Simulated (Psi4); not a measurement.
## Run report: GeBrF, geometry relaxation

- system: GeBrF, SMILES [F][Ge][Br]
- method: PBE0/def2-TZVP, RKS, dispersion D4 (Psi4 1.11)

The geometry comes from this level: own PBE0/def2-TZVP.

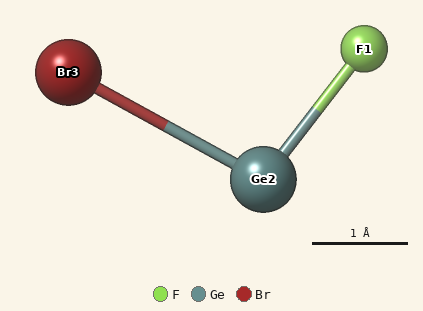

**Figure 1.** The input geometry (ball-and-stick view, seen on its broad side; atoms are numbered from 1 in the order of the input). Sticks mark near contacts. Bond lengths as drawn: Br–Ge 2.34 Å and F–Ge 1.75 Å.

## Input (brfge.in)
```
memory 3.3 GB

molecule geom {
  0 1
  F     -0.782120     1.222270    -0.263780
  Ge    -0.643070    -0.510870    -0.448230
  Br     1.393490    -0.825040     0.662320
  symmetry c1
}

set {
  basis def2-TZVP
  scf_type df
  geom_maxiter 50
  max_force_g_convergence 0.0002
}

opt('pbe0-d4')
```

Machine: 2 threads of Intel Xeon (Granite Rapids), 64 GiB of memory available, shared host.

Launch command:
```bash
psi4 -n 2 brfge.in brfge.out
```

## Log
```
Psi4 1.11 release

gradient() will perform analytic gradient computation.

   => Loading Basis Set <=

    Name: DEF2-TZVP
    Role: ORBITAL
    Keyword: BASIS

   => PBE0-D4(BJ,EEQ)ATM: Empirical Dispersion <=

        a1 =       0.400856
        a2 =       5.029288
       alp =      16.000000
        s6 =       1.000000
        s8 =       1.200655
        s9 =       1.000000
        ga =       3.000000
        gc =       2.000000
        wf =       6.000000

         ---------------------------------------------------------
                                   SCF
                              RKS Reference
                        2 Threads,   3147 MiB Core
         ---------------------------------------------------------

  ==> Geometry <==

    Molecular point group: c1
    Full point group: Cs

    Geometry (in Angstrom), charge = 0, multiplicity = 1:

       Center              X                  Y                   Z               Mass
    ------------   -----------------  -----------------  -----------------  -----------------
         F           -1.091560572544     1.700471628478    -0.000000000000    18.998403162730
         GE          -1.061883448680    -0.047741811843    -0.000000000000    73.921177761000
         BR           1.257421101646    -0.364644206656     0.000000000000    78.918337600000

  Running in c1 symmetry.

  Rotational constants: A =      0.40725  B =      0.06612  C =      0.05688 [cm^-1]
  Rotational constants: A =  12208.91484  B =   1982.09743  C =   1705.25247 [MHz]
  Nuclear repulsion =  393.648068362539448

  Charge       = 0
  Multiplicity = 1
  Electrons    = 76
  Nalpha       = 38
  Nbeta        = 38

  ==> Algorithm <==

  SCF Algorithm Type is DF.
  DIIS enabled.
  MOM disabled.
  Fractional occupation disabled.
  Guess Type is SAD.
  Energy threshold   = 1.00e-08
  Density threshold  = 1.00e-08
  Integral threshold = 1.00e-12

  ==> Primary Basis <==

  Basis Set: DEF2-TZVP
    Blend: DEF2-TZVP
    Number of shells: 43
    Number of basis functions: 127
    Number of Cartesian functions: 146
    Spherical Harmonics?: true
    Max angular momentum: 3

  ==> DFT Potential <==

   => LibXC <=

    Version 7.1.2

   => Composite Functional: PBE0-D4BJEEQATM <=

    PBE0-d4bjeeqatm Hyb-GGA Exchange-Correlation Functional

    Deriv               =              1
    GGA                 =           TRUE
    Meta                =          FALSE

    Exchange Hybrid     =           TRUE
    MP2 Hybrid          =          FALSE

   => Exchange Functionals <=

    0.7500   Perdew, Burke & Ernzerhof

   => Exact (HF) Exchange <=

    0.2500               HF

   => Correlation Functionals <=

    1.0000   Perdew, Burke & Ernzerhof

   => LibXC Density Thresholds  <==

    XC_HYB_GGA_XC_PBEH:  1.00E-15

   => Molecular Quadrature <=

    Radial Scheme          =       TREUTLER
    Pruning Scheme         =           NONE
    Nuclear Scheme         =       TREUTLER

    Blocking Scheme        =         OCTREE
    BS radius alpha        =              1
    Pruning alpha          =              1
    Radial Points          =             75
    Spherical Points       =            302
    Total Points           =          63433
    Total Blocks           =            540
    Max Points             =            253
    Max Functions          =            123
    Weights Tolerance      =       1.00E-15

   => Loading Basis Set <=

    Name: (DEF2-TZVP AUX)
    Role: JKFIT
    Keyword: DF_BASIS_SCF

  ==> Integral Setup <==

  DFHelper Memory: AOs need 0.076 GiB; user supplied 2.134 GiB.
  SCF_SUBTYPE=INCORE selected. In-core MEM_DF algorithm will be used.
  Using in-core AOs.

  ==> MemDFJK: Density-Fitted J/K Matrices <==

    J tasked:                   Yes
    K tasked:                   Yes
    wK tasked:                   No
    Memory [MiB]:              2185
    Algorithm:                 Core
    Schwarz Cutoff:           1E-12
    Mask sparsity (%):       5.1584
    Fitting Condition:        1E-10

   => Auxiliary Basis Set <=

  Basis Set: (DEF2-TZVP AUX)
    Blend: DEF2-UNIVERSAL-JKFIT
    Number of shells: 145
    Number of basis functions: 609
    Number of Cartesian functions: 835
    Spherical Harmonics?: true
    Max angular momentum: 5

  Cached 100.0% of DFT collocation blocks in 0.171 [GiB].

  Minimum eigenvalue in the overlap matrix is 7.0604511095E-03.
  Reciprocal condition number of the overlap matrix is 1.7211222555E-03.
    Using symmetric orthogonalization.

  ==> Pre-Iterations <==

  SCF Guess: Superposition of Atomic Densities via on-the-fly atomic UHF (no occupation information).

   -------------------------
    Irrep   Nso     Nmo
   -------------------------
     A        127     127
   -------------------------
    Total     127     127
   -------------------------

  ==> Iterations <==

                           Total Energy        Delta E     RMS |[F,P]|

   @DF-RKS iter SAD: -4745.33866481369751   -4.74534e+03   0.00000e+00
   @DF-RKS iter   1: -4748.93502678819641   -3.59636e+00   2.56449e-02 ADIIS/DIIS
   @DF-RKS iter   2: -4747.36081088577430    1.57422e+00   3.96426e-02 ADIIS/DIIS
   @DF-RKS iter   3: -4750.45827845690928   -3.09747e+00   3.14769e-03 ADIIS/DIIS
   @DF-RKS iter   4: -4750.47074884555059   -1.24704e-02   1.51266e-03 ADIIS/DIIS
   @DF-RKS iter   5: -4750.47809224636512   -7.34340e-03   4.52596e-04 ADIIS/DIIS
   @DF-RKS iter   6: -4750.47948471509426   -1.39247e-03   6.70664e-05 DIIS
   @DF-RKS iter   7: -4750.47950376239532   -1.90473e-05   3.44087e-05 DIIS
   @DF-RKS iter   8: -4750.47951438934069   -1.06269e-05   3.97034e-06 DIIS
   @DF-RKS iter   9: -4750.47951451492463   -1.25584e-07   8.80013e-07 DIIS
   @DF-RKS iter  10: -4750.47951452031884   -5.39421e-09   1.29886e-07 DIIS
   @DF-RKS iter  11: -4750.47951452044890   -1.30058e-10   1.95541e-08 DIIS
   @DF-RKS iter  12: -4750.47951452045163   -2.72848e-12   4.24469e-09 DIIS
  Energy and wave function converged.

  ==> Post-Iterations <==

   Electrons on quadrature grid:
      Ntotal   =   75.9999905988 ; deviation = -9.401e-06

    Orbital Energies [Eh]
    ---------------------

    Doubly Occupied:

       1A   -483.258259     2A   -399.164665     3A    -62.658751
       4A    -56.430908     5A    -56.429876     6A    -56.429228
       7A    -49.977908     8A    -44.460162     9A    -44.458362
      10A    -44.457395    11A    -24.753685    12A     -8.777814
      13A     -6.584380    14A     -6.580869    15A     -6.578854
      16A     -6.345810    17A     -4.503828    18A     -4.498629
      19A     -4.495501    20A     -2.671039    21A     -2.670169
      22A     -2.668577    23A     -2.665689    24A     -2.665514
      25A     -1.307067    26A     -1.297066    27A     -1.296512
      28A     -1.294433    29A     -1.290134    30A     -1.181143
      31A     -0.793408    32A     -0.556085    33A     -0.444699
      34A     -0.440263    35A     -0.422639    36A     -0.327499
      37A     -0.321284    38A     -0.300755

    Virtual:

      39A     -0.107782    40A     -0.013889    41A      0.004562
      42A      0.163465    43A      0.180265    44A      0.183351
      45A      0.208875    46A      0.212335    47A      0.233005
      48A      0.253583    49A      0.258011    50A      0.275459
      51A      0.317743    52A      0.325891    53A      0.340687
      54A      0.356157    55A      0.406383    56A      0.460182
      57A      0.478526    58A      0.516217    59A      0.614128
      60A      0.667753    61A      0.697013    62A      0.843265
      63A      0.851153    64A      0.858128    65A      0.865455
      66A      0.942986    67A      0.972134    68A      0.989246
      69A      1.002109    70A      1.061815    71A      1.093190
      72A      1.114791    73A      1.115716    74A      1.148356
      75A      1.281002    76A      1.357276    77A      1.361700
      78A      1.405597    79A      1.445731    80A      1.531416
      81A      1.533403    82A      1.540865    83A      1.565710
      84A      1.574311    85A      1.612284    86A      1.618893
      87A      1.665672    88A      1.800008    89A      1.817797
      90A      1.958767    91A      2.033875    92A      2.070622
      93A      2.332344    94A      2.365415    95A      2.411194
      96A      2.617529    97A      2.642209    98A      2.648109
      99A      2.716044   100A      2.760918   101A      3.291302
     102A      3.344527   103A      3.461213   104A      3.703741
     105A      3.894230   106A      3.978254   107A      4.014547
     108A      4.022020   109A      4.089279   110A      4.103160
     111A      4.119109   112A      4.661795   113A      5.380842
     114A      6.893966   115A      6.894604   116A      6.894663
     117A      6.898041   118A      6.927024   119A      6.937261
     120A      6.971854   121A      7.472451   122A      8.311999
     123A      8.320546   124A      8.523640   125A      8.543110
     126A      8.872752   127A     56.961644

    Final Occupation by Irrep:
              A
    DOCC [    38 ]
    NA   [    38 ]
    NB   [    38 ]

  @DF-RKS Final Energy: -4750.47951452045163

   => Energetics <=

    Nuclear Repulsion Energy =            393.6480683625394477
    One-Electron Energy =               -7402.2538056394223531
    Two-Electron Energy =                2394.0935501443191242
    DFT Exchange-Correlation Energy =    -135.9651444720362861
    Empirical Dispersion Energy =          -0.0021829158510779
    VV10 Nonlocal Energy =                  0.0000000000000000
    Total Energy =                      -4750.4795145204516302

Computation Completed

Properties will be evaluated at   0.000000,   0.000000,   0.000000 [a0]

Properties computed using the SCF density matrix

 Multipole Moments:

 ------------------------------------------------------------------------------------
     Multipole            Electronic (a.u.)      Nuclear  (a.u.)        Total (a.u.)
 ------------------------------------------------------------------------------------

 L = 1.  Multiply by 2.5417464519 to convert [e a0] to [Debye]
 Dipole X            :         -1.0201350            0.3881933           -0.6319417
 Dipole Y            :         -2.5010456            1.9161057           -0.5849399
 Dipole Z            :         -0.0000000            0.0000000           -0.0000000
 Magnitude           :                                                    0.8611069

 ------------------------------------------------------------------------------------

	total time  =          4 seconds =       0.07 minutes

         ------------------------------------------------------------
                                   SCF GRAD
         ------------------------------------------------------------

  ==> Geometry <==

    Molecular point group: c1
    Full point group: Cs

    Geometry (in Angstrom), charge = 0, multiplicity = 1:

       Center              X                  Y                   Z               Mass
    ------------   -----------------  -----------------  -----------------  -----------------
         F           -1.091560572544     1.700471628478    -0.000000000000    18.998403162730
         GE          -1.061883448680    -0.047741811843    -0.000000000000    73.921177761000
         BR           1.257421101646    -0.364644206656     0.000000000000    78.918337600000

  Nuclear repulsion =  393.648068362539448

  ==> Basis Set <==

  Basis Set: DEF2-TZVP
    Blend: DEF2-TZVP
    Number of shells: 43
    Number of basis functions: 127
    Number of Cartesian functions: 146
    Spherical Harmonics?: true
    Max angular momentum: 3

  ==> DFJKGrad: Density-Fitted SCF Gradients <==

    Gradient:                    1
    J tasked:                  Yes
    K tasked:                  Yes
    wK tasked:                  No
    Integrals threads:           2
    Memory [MiB]:             2360
    Schwarz Cutoff:          1E-12
    Fitting Condition:       1E-10

   => Auxiliary Basis Set <=

  Basis Set: (DEF2-TZVP AUX)
    Blend: DEF2-UNIVERSAL-JKFIT
    Number of shells: 145
    Number of basis functions: 609
    Number of Cartesian functions: 835
    Spherical Harmonics?: true
    Max angular momentum: 5

  ==> DFT Potential <==

   => LibXC <=

    Version 7.1.2

   => Composite Functional: PBE0-D4BJEEQATM <=

    PBE0-d4bjeeqatm Hyb-GGA Exchange-Correlation Functional

    Deriv               =              1
    GGA                 =           TRUE
    Meta                =          FALSE

    Exchange Hybrid     =           TRUE
    MP2 Hybrid          =          FALSE

   => Exchange Functionals <=

    0.7500   Perdew, Burke & Ernzerhof

   => Exact (HF) Exchange <=

    0.2500               HF

   => Correlation Functionals <=

    1.0000   Perdew, Burke & Ernzerhof

   => LibXC Density Thresholds  <==

    XC_HYB_GGA_XC_PBEH:  1.00E-15

   => Molecular Quadrature <=

    Radial Scheme          =       TREUTLER
    Pruning Scheme         =           NONE
    Nuclear Scheme         =       TREUTLER

    Blocking Scheme        =         OCTREE
    BS radius alpha        =              1
    Pruning alpha          =              1
    Radial Points          =             75
    Spherical Points       =            302
    Total Points           =          63433
    Total Blocks           =            540
    Max Points             =            253
    Max Functions          =            123
    Weights Tolerance      =       1.00E-15

  -Total Gradient:
     Atom            X                  Y                   Z
    ------   -----------------  -----------------  -----------------
       1       -0.000016505874    -0.000108944181    -0.000000000000
       2        0.000045290207    -0.000070446906     0.000000000000
       3        0.000056241979    -0.000034715972    -0.000000000000

	total time  =          1 seconds =       0.02 minutes

    			-----------------------------------------

    			 OPTKING 3.0: for geometry optimizations

    			        with contributions from

    			-----------------------------------------

	                            ===> Fragment 1 <==

	 Z (Atomic Numbers)          Masses                          Geom
	       9.000000            18.998403         -2.06275053  3.21342566 -0.00000000
	      32.000000            73.921178         -2.00666890 -0.09021895 -0.00000000
	      35.000000            78.918338          2.37618151 -0.68907768  0.00000000

	 - Coordinate -           - BOHR/RAD -       - ANG/DEG -
	 R(1,2)           =         3.304121           1.748465
	 R(2,3)           =         4.423574           2.340855
	 B(1,2,3)         =         1.723566          98.753074

	        --- Internal Coordinate Step in ANG or DEG, aJ/ANG or AJ/DEG ---
	-------------------------------------------------------------------------------
	           Coordinate      Previous         Force          Change          New
	           ----------      --------        ------          ------        ------
	               R(1,2)       1.74847        0.00012        0.00003       1.74849
	               R(2,3)       2.34085       -0.00005       -0.00003       2.34083
	             B(1,2,3)      98.75307       -0.00000       -0.00683      98.74625
	-------------------------------------------------------------------------------

	                                 ==> Convergence Check <==

	Measures of convergence in internal coordinates in au.

	Criteria marked as inactive (o), active & met (*), and active & unmet ( ).

	----------------------------------------------------------------------------------------------~
	   Step    Total Energy     Delta E     Max Force     RMS Force      Max Disp      RMS Disp   ~
	----------------------------------------------------------------------------------------------~
	  Convergence Criteria              o    2.00e-04 *             o             o             o~
	----------------------------------------------------------------------------------------------~
	     1   -4750.47951452   -4.75e+03 o    2.98e-05 *    1.96e-05 o    1.19e-04 o    7.92e-05 o  ~
	----------------------------------------------------------------------------------------------

Next Geometry in Ang
	Fragment 1 (Ang)

	    F  -1.0914765373   1.7004508102  -0.0000000000
	   Ge  -1.0619207981  -0.0477904491  -0.0000000000
	   Br   1.2573744158  -0.3645747511   0.0000000000

    Final optimized geometry and variables:
    Molecular point group: c1
    Full point group: Cs

    Geometry (in Angstrom), charge = 0, multiplicity = 1:

    F           -1.091560572544     1.700471628478    -0.000000000000
    GE          -1.061883448680    -0.047741811843    -0.000000000000
    BR           1.257421101646    -0.364644206656     0.000000000000

    Psi4 run time: 0:00:05.10
```

## Standard output
```
Optimizer: Optimization complete!
```

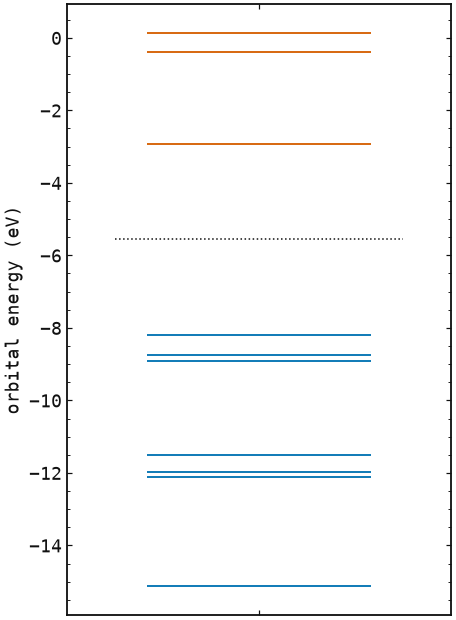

**Figure 2.** Orbital energies near the frontier; the dotted line parts filled from empty levels, and levels within 0.02 eV of each other stand side by side. Highest filled −8.18 eV, lowest empty −2.93 eV, 5.25 eV apart.

## Summary

| quantity | value |
| --- | --- |
| outcome | converged |
| total energy | −4750.479515 hartree |
| dispersion energy | −0.002183 hartree |
| basis functions | 127 |
| HOMO | −8.18 eV |
| LUMO | −2.93 eV |
| dipole moment | 2.19 D |
| wall time | 6 s (CPU time 12 s) |
| peak memory | 0.54 GiB |
